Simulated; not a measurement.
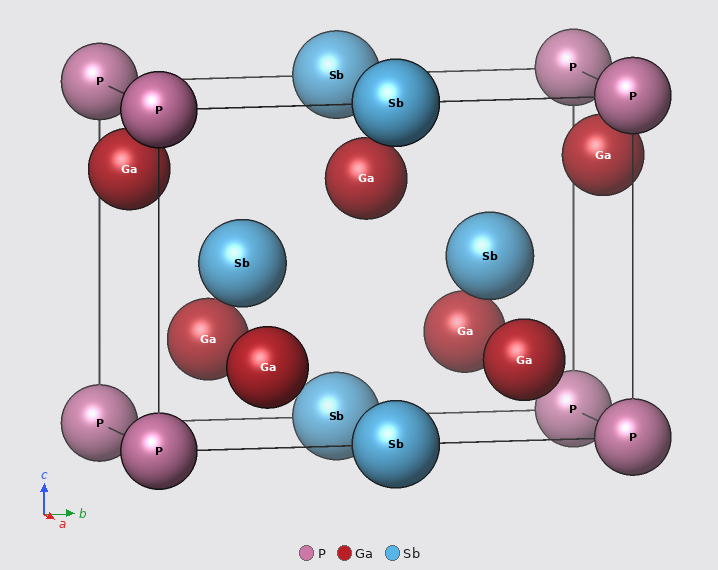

Figure: spheres-only view slightly off an axis. One conventional unit cell is framed, with atoms on its boundary repeated.

Ga$_{4}$Sb$_{3}$P, space group Pmm2 (No. 25), a = 4.219 Å, b = 8.443 Å, c = 5.943 Å, α = 90.00°, β = 90.00°, γ = 90.00°. Source of the structure: a structure type filled with these elements by a generator (whether the compound takes this form wasn't checked). Earlier steps of the study, as a rule a relaxation of our own, may have changed the cell and positions, so they can lie some per cent off the listed ones. A calculation with the program used it as input.

This one geometry was computed with an electronic-structure code (DFT, plane waves, PAW) at three levels of theory: r2SCAN, PBE with spin-orbit coupling and HSE06. It was relaxed beforehand with r2SCAN.

> Which level gives the highest pressure at this volume, and what does that say about its equilibrium volume?

Highest: PBE with spin-orbit coupling (2.1 GPa), which points to the largest equilibrium volume. Lowest, with the smallest volume: r2SCAN (0.0 GPa) and HSE06 (0.3 GPa). Levels within 0.5 GPa of each other can't be told apart.

> How does the band gap change with the level of theory?

PBE with spin-orbit coupling: a gap of 0.05 eV, indirect; r2SCAN: a gap of 0.35 eV, direct; HSE06: a gap of 0.71 eV, direct.

> Collect the results in a table.

| level | cutoff (eV) | k-mesh of the run's cell | gap (eV) | pressure (GPa) |
| --- | --- | --- | --- | --- |
| r2SCAN | 500 | 6×4×4 | 0.35 | 0.0 |
| PBE with spin-orbit coupling | 420 | 6×4×4 | 0.05 | 2.1 |
| HSE06 | 420 | 4×2×4 | 0.71 | 0.3 |

Gaps are taken on the k-mesh, the band path or extra points of each run.

Timing: 3 timed runs behind this (inputs of 8 atoms) took 35 s to 4.4 min of wall time each, on 4 threads of Arm Neoverse V1. Among them: r2SCAN single point, 35 s; HSE06 single point, 4.4 min. Launch command: `dft run input.yaml --threads 4 --pin off --max-ram 6451MiB --backend cpu --events-out ev --progress --plain --runs-dir out`. This isn't a like-for-like benchmark. The hosts were shared, so the times are rough. The program was a development build.
